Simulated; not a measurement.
AlCl$_{2}$H$_{3}$OS

```xyz
8

Al   -0.0070    0.1446    0.2466
O    -0.1036   -0.3551    1.9057
H    -0.4006   -1.2636    2.0938
Cl    1.6537   -0.4853   -0.9339
Cl   -1.8085    0.5379   -0.8237
S     0.7051    2.4437    0.8392
H     1.6822    2.0332    1.6924
H    -0.2062    2.5755    1.8410
```

The calculation used an electronic-structure code, RKS PBE-D4/6-31G*.

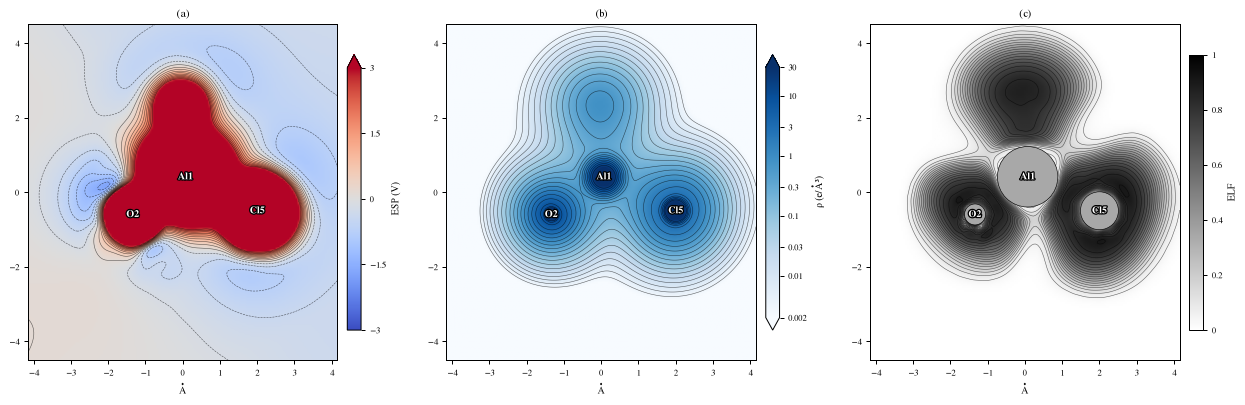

Figure 1. (a) electrostatic potential; (b) electron density; (c) ELF on the plane of atoms O2, Al1 and Cl5. Grey discs cover the atomic cores in the ELF map.

### Interpret the plot.

The plane passes through Al, O and Cl nuclei.
Al–O (1.74 Å): ρ is about 0.78 e/Å³ halfway; the ELF peaks at about 0.85 in the valence shell of O, 0.7 Å from its nucleus, and is about 0.35 at the midpoint.
Al–Cl (2.13 Å): ρ is about 0.69 e/Å³ halfway; the ELF peaks at about 0.90 in the valence shell of Cl, 0.9 Å from its nucleus, and is about 0.80 at the midpoint.
The ELF also peaks beside Cl5, O2 and Cl4, away from the bonds: lone-pair regions.
In this plane, outside the dense part of the molecule, the potential is most negative (−1.6 V) near O2.

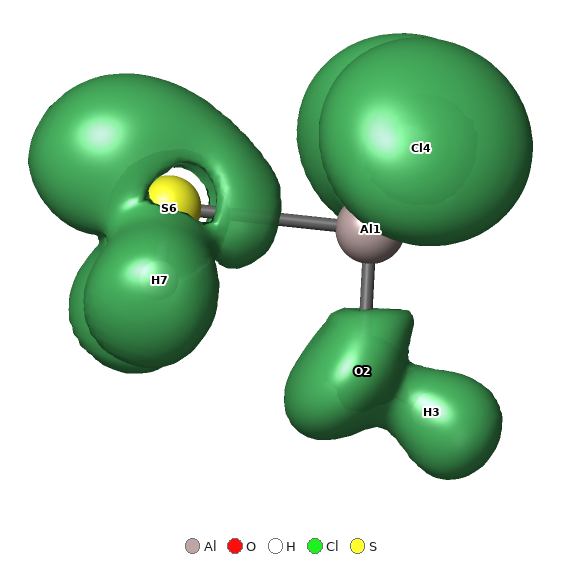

Figure 2. Isosurface of the ELF at 0.75 (green), seen across its widest extent. Only the valence region is drawn (cores and ρ < 0.01 e/Å³ removed).

### Where are the electrons localised?

The ELF exceeds this value in two regions on Cl in which the atom's valence shell and bonds are merged, one joined region spread over several atoms (H, O), in which their bonds and any lone pairs are merged and one joined region spread over several atoms (H, S), in which their bonds and any lone pairs are merged.

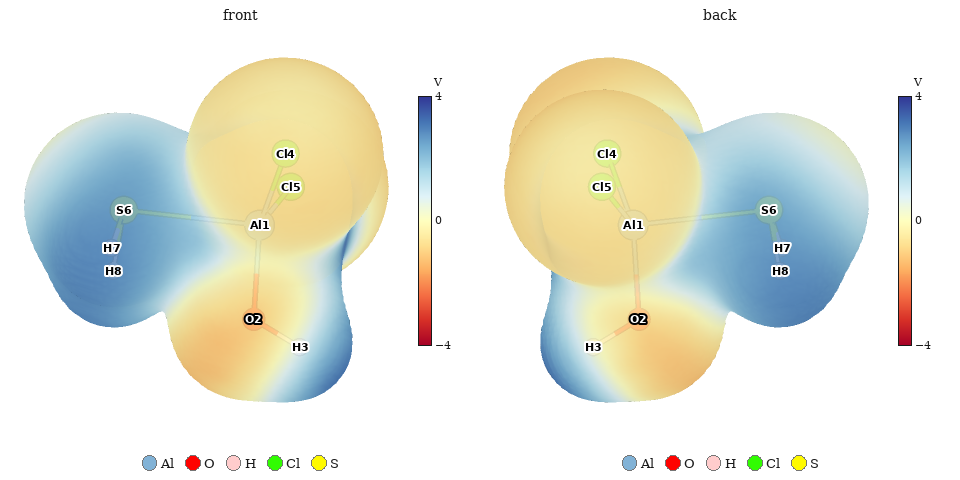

Figure 3. The molecular electrostatic potential painted on the density surface at 0.004 e/bohr³, seen from the front and from behind; the colour scale runs from red (negative) to blue (positive).

### Which sites attract a positive test charge, and which a negative one?

A positive charge is drawn to the negative regions and a negative charge to the positive ones. The most negative region (about −1.2 V) lies over O2, the most positive (about +3.1 V) over Al1 and H3. O2 is a likely acceptor of a hydrogen bond.

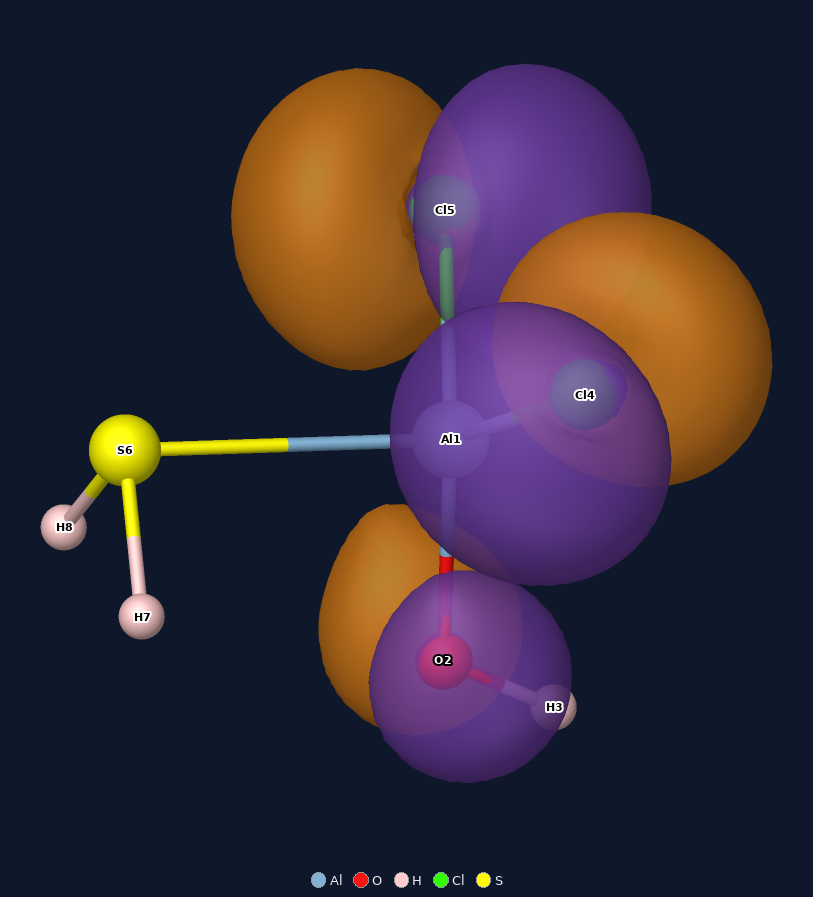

Figure 4. The HOMO−1 at ±0.1 Å⁻³ᐟ² (orange and purple are the two phases), seen at a tilt.

### What is the character of this orbital?

By Hirshfeld shares it lies mainly on Cl4 (about 40 %), Cl5 (about 40 %) and O2 (about 15 %); largely a combination of lone pairs on Cl4, Cl5 and O2. Its energy is −7.31 eV.

Cost: the PBE-D4/6-31G* relaxation behind this (8 atoms in its input) needed 72 s of wall time on 2 threads of Arm Neoverse V2, with a peak memory of 0.15 GiB. Command: `dft run input.yaml --threads 2 --pin off --max-ram 3072MiB --backend cpu --events-out ev --progress --plain --runs-dir out`. The host was shared, and the program was a development build.
